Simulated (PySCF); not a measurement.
# SiF$_{2}$: frequency calculation

SiF$_{2}$, computed with RKS PBE0-D4/def2-TZVP, density fitting (PySCF 2.14.0).

The geometry comes from this level: PBE0-D4/def2-TZVP.

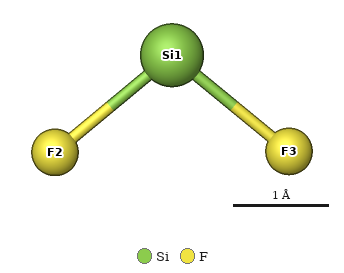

The structure as given in the input (ball-and-stick view, seen on its broad side; atoms are numbered from 1 in the order of the input). Bond lengths as drawn: F–Si 1.60 Å.

## Input
```python
import json, numpy as np
from pyscf import gto, scf, dft, mp, cc
EV, BOHR = 27.211386245988, 0.529177210903
mol = gto.M(atom="""
Si -1.104086 1.859487 0.204478
F -2.158344 0.821828 0.818219
F -1.239817 1.530870 -1.357011
""", basis="def2-tzvp", charge=0, spin=0, max_memory=7225, verbose=0)
def mean_field(mol, dm=None):
    mf = dft.RKS(mol, xc="pbe0").density_fit()
    mf.conv_tol = 1e-9; mf.grids.level = 4
    mf.kernel(dm0=dm)
    if not mf.converged: mf = mf.newton().run(mf.mo_coeff, mf.mo_occ)
    assert mf.converged
    return mf
def d4(mol):
    from pyscf.dispersion.dftd4 import DFTD4Dispersion
    real = gto.M(atom=[(mol.atom_pure_symbol(i), mol.atom_coord(i)) for i in range(3)], unit='B', charge=mol.charge, spin=None, basis='def2-svp', verbose=0)
    r = DFTD4Dispersion(real, xc="pbe0", atm=True).get_dispersion(grad=True); return r["energy"], r["gradient"]
def energy_and_gradient(mol, dm=None):
    mf = mean_field(mol, dm); e, g = d4(mol)
    return mf, (mf.e_tot + e) * EV, (mf.nuc_grad_method().kernel()[:3] + g) * EV / BOHR
out = {}
from pyscf.hessian import thermo
mf = mean_field(mol); n = mol.natm; h = mf.Hessian().kernel(); x0 = mol.atom_coords()
for i in range(n):
    for a in range(3):
        g = []
        for s in (1, -1):
            x = x0.copy(); x[i, a] += s * 0.005; g.append(d4(mol.set_geom_(x, unit='B', inplace=False))[1])
        h[i, :, a, :] += (g[0] - g[1]) / 0.01
for i in range(n): h[i, i] -= h[i].sum(0)  # translational sum rule: the analytic Hessian lacks the grid's response
w = thermo.harmonic_analysis(mol, h, imaginary_freq=False)['freq_wavenumber']; r = w[w > 0] * 1.239842e-4; T = [298.15, 498.15, 698.15, 898.15]
print("Vibrations: " + " ".join(f"{a:.2f}" for a in w) + f" cm⁻¹, zero-point energy {r.sum() / 2:.6f} eV")
A = [r.sum() / 2 + 8.617333e-5 * t * np.log(1 - np.exp(-r / 8.617333e-5 / t)).sum() for t in T]
out.update(energy=(mf.e_tot + d4(mol)[0]) * EV, converged=True, hessian=(h.transpose(0, 2, 1, 3).reshape(3 * n, -1) * EV / BOHR**2).round(5).tolist(), temperatures=T, free_energy=A)
out['s2'] = mf.spin_square()[0]; out['nelec'] = mol.nelec
print(f"Total energy {out['energy']:.6f} eV, <S^2> {out['s2']:.4f}")
json.dump(out, open("out.json", "w"), default=float)
```

Run as:
```bash
OMP_NUM_THREADS=4 python run.py
```

## The program's output
```
Vibrations: 339.20 855.20 870.60 cm⁻¹, zero-point energy 0.128013 eV
Total energy -13308.035300 eV, <S^2> 0.0000
```

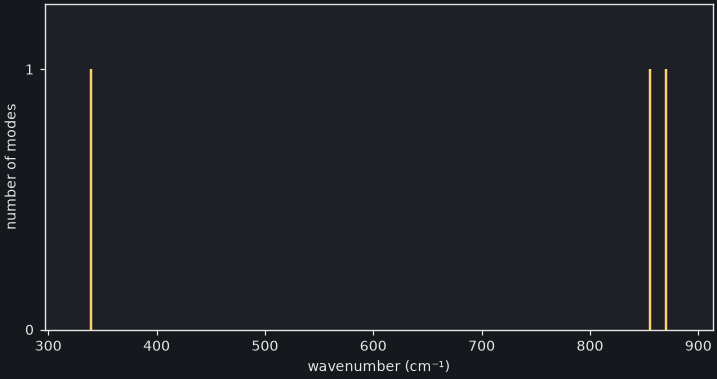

Harmonic vibrational wavenumbers from the force constants; neighbouring modes closer than 3 cm⁻¹ are counted in one stick. 3 modes from 339 to 871 cm⁻¹, none imaginary.

## Summary

```json
{"quantity": "outcome", "value": "converged"}
{"quantity": "total energy", "value": "−13308.0353 eV"}
{"quantity": "hardware", "value": "4 threads of Intel Xeon @ 2.90GHz, 163 GiB of memory available, shared host"}
{"quantity": "wall time", "value": "27 s (CPU time 80 s)"}
{"quantity": "peak memory", "value": "1.4 GiB"}
```
